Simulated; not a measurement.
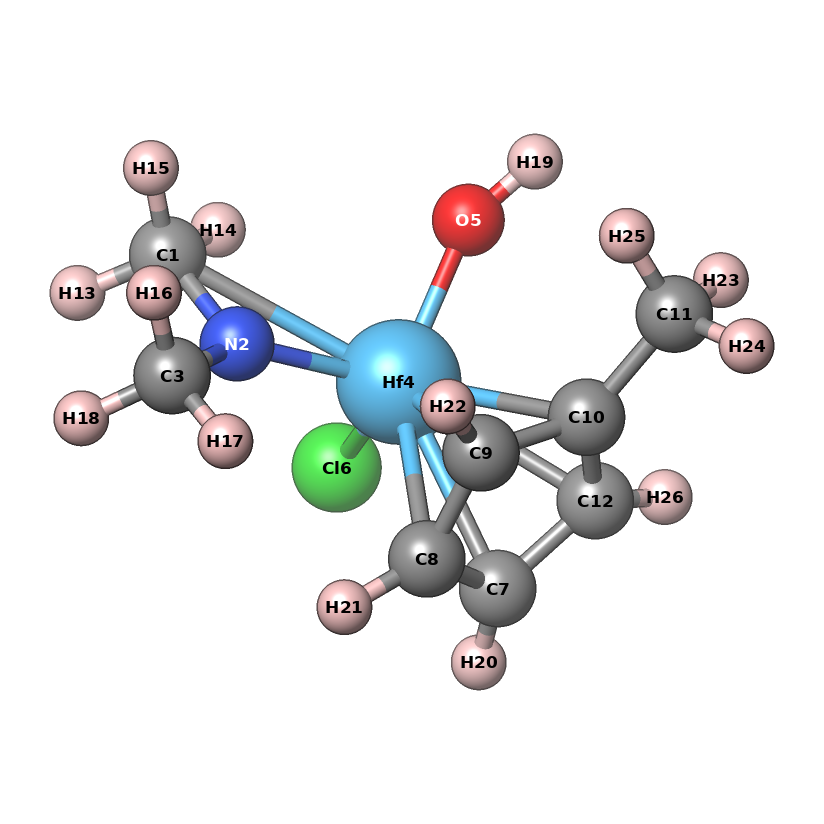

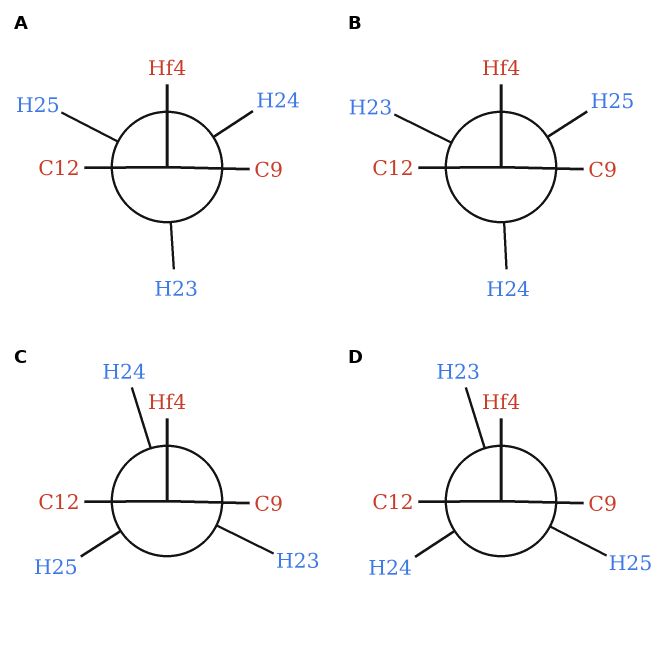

Depth is shown by fading: the farther an atom, the more it takes the colour of the background. Bonds that would overlap in a projection are set slightly apart. Charge 0, singlet. Computed geometry: PBE0-D4/def2-TZVP optimisation. No frequency run is at hand to confirm it as a minimum.

> Which Newman projection shows the view along C10–C11, with C10 in front?

B. The torsion angle Hf4–C10–C11–H23 is −64°, synclinal (gauche).

Run time: the PBE0-D4/def2-TZVP relaxation behind this (26 atoms in its input) took 82 s (wall time) on one NVIDIA H100 GPU, with 11 threads (processor not recorded). The program was a development build.
